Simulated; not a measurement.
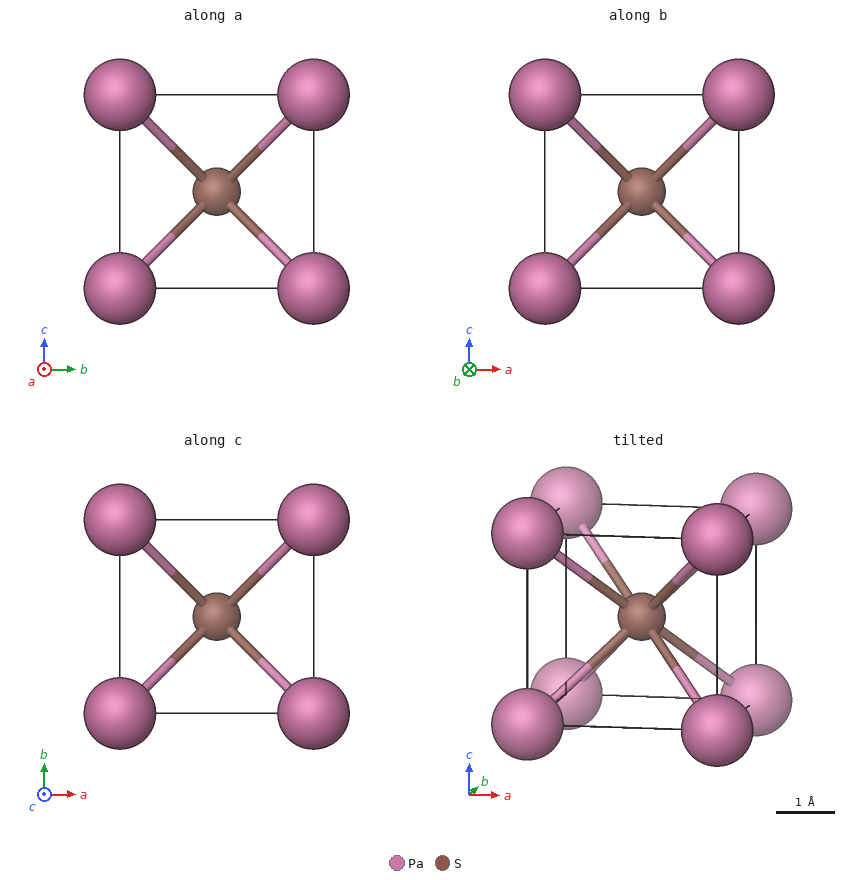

We look at a ball-and-stick model of the crystal along the a axis, along the b axis, along the c axis and slightly off an axis. The box is the conventional unit cell; atoms on or close to its faces, edges and corners are drawn wherever they repeat.

Lattice parameters: a = 3.3496 Å, b = 3.3496 Å, c = 3.3496 Å, α = 90.000°, β = 90.000°, γ = 90.000°.

Turn the picture into a CIF in P1 with every atom of the cell.

Answer.
```cif
data_structure
_symmetry_space_group_name_H-M 'P 1'
_symmetry_Int_Tables_number 1
_cell_length_a 3.3496
_cell_length_b 3.3496
_cell_length_c 3.3496
_cell_angle_alpha 90.000
_cell_angle_beta 90.000
_cell_angle_gamma 90.000
_cell_volume 37.58
loop_
_atom_site_label
_atom_site_type_symbol
_atom_site_fract_x
_atom_site_fract_y
_atom_site_fract_z
_atom_site_occupancy
Pa1 Pa 0.0000 0.0000 0.0000 1
S1 S 0.5000 0.5000 0.5000 1
```

The model was built from a structure type filled with these elements by a generator (whether the compound takes this form wasn't checked). Earlier steps of the study may have refined or changed the cell and positions. It was the input of a calculation with the program.

Cost: the PBEsol phonon run behind this took 54 s on 4 threads (processor not recorded). Command: `dft run input.yaml --threads 4 --pin off --max-ram 8192MiB --backend cpu --events-out ev --progress --plain --runs-dir out`. The program was a development build.
